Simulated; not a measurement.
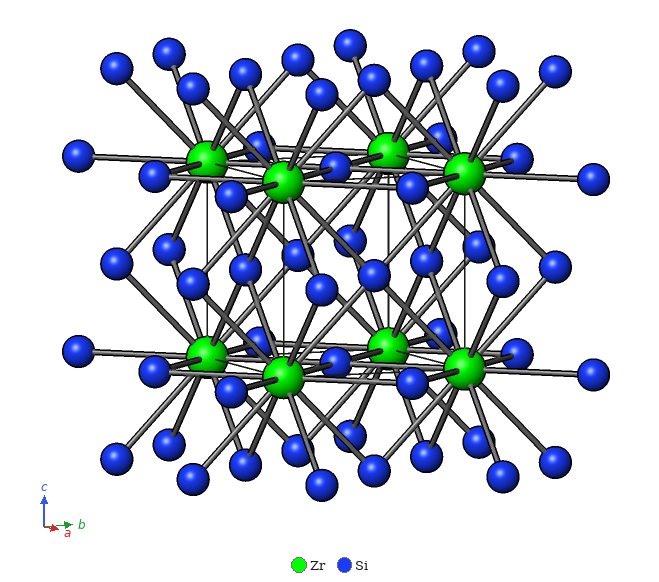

Drawn in the ball-and-stick manner and seen slightly off an axis. The conventional unit cell is outlined; an atom on or near a face, edge or corner is repeated at each equivalent position. Outside the box, the atoms bonded to those within are drawn.

ZrSi$_{3}$, Cu₃Au (L1₂) type, space group Pm-3m (No. 221), a = 3.990 Å, b = 3.990 Å, c = 3.990 Å, α = 90.00°, β = 90.00°, γ = 90.00°. Origin of the cell: a structure type filled with these elements by a generator (whether the compound takes this form wasn't checked). Earlier steps of the study may have refined or changed the cell and positions. A calculation with the program used it as input.

This one geometry was computed with an electronic-structure code (DFT, plane waves, PAW) at five levels of theory: PBE, PBE with spin-orbit coupling, PBEsol, LDA and r2SCAN.

Which level gives the highest pressure at this volume, and what does that say about its equilibrium volume?

Highest: PBE (0.0 GPa) and PBE with spin-orbit coupling (0.0 GPa), which points to the largest equilibrium volume. Lowest, with the smallest volume: LDA (-5.4 GPa). Levels within 0.5 GPa of each other can't be told apart.

How does the band gap change with the level of theory?

All levels give a metal.

Collect the results in a table.

| level | cutoff (eV) | k-mesh of the run's cell | gap (eV) | pressure (GPa) |
| --- | --- | --- | --- | --- |
| PBE | 420 | 8×8×8 | metal | 0.0 |
| PBE with spin-orbit coupling | 420 | 8×8×8 | metal | 0.0 |
| PBEsol | 420 | 8×8×8 | metal | -3.5 |
| LDA | 420 | 8×8×8 | metal | -5.4 |
| r2SCAN | 500 | 8×8×8 | metal | -1.6 |

Gaps are taken on the k-mesh, the band path or extra points of each run.

Wall times with 4 atoms in the input: LDA single point, 1.3 s; PBEsol single point, 1.3 s; r2SCAN single point, 3.6 s; PBE single point with spin-orbit coupling, 9.3 s; PBE single point, 10 s. They ran on 2 threads of Arm Neoverse V2. Launch command: `dft run input.yaml --threads 2 --pin off --max-ram 2662MiB --backend cpu --events-out ev --progress --plain --runs-dir out`. Each time covers all that its run computed. The hosts were shared, so the times are rough. The program was a development build.
